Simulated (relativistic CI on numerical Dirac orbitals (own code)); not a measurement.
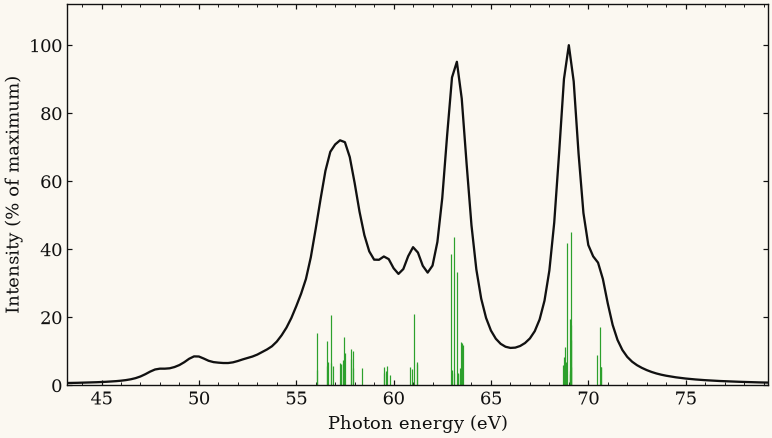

M₂,₃ X-ray absorption of Mn⁴⁺ (manganese, Z = 25), [Ar] 3d³, in a field of Td symmetry with 10Dq = −16,200 cm⁻¹. Sticks are the strongest transitions, on a scale of their own. Multiplet model: relativistic Dirac–Coulomb–Breit theory, one configuration a step, Slater integrals scaled by 0.9, 300 K, Voigt broadening (Lorentzian 1.2 eV, Gaussian 0.3 eV full widths), computed with a radial Dirac CI code.

### Give the peaks, the centroid and the ground-state spin.

The main maxima lie at 49.9 eV (8), 57.3 eV (72), 59.5 eV (38), 61.0 eV (41), 63.2 eV (95) and 69.0 eV (100), heights in % of the largest; the centroid is at 62.2 eV. The ground state has S = 1.50.

Caveat: free-ion energies, so absolute edge positions are off by a few eV from solids; core and valence shell share one n, so the strongest features autoionise and are far broader and can lie several eV off in experiment.
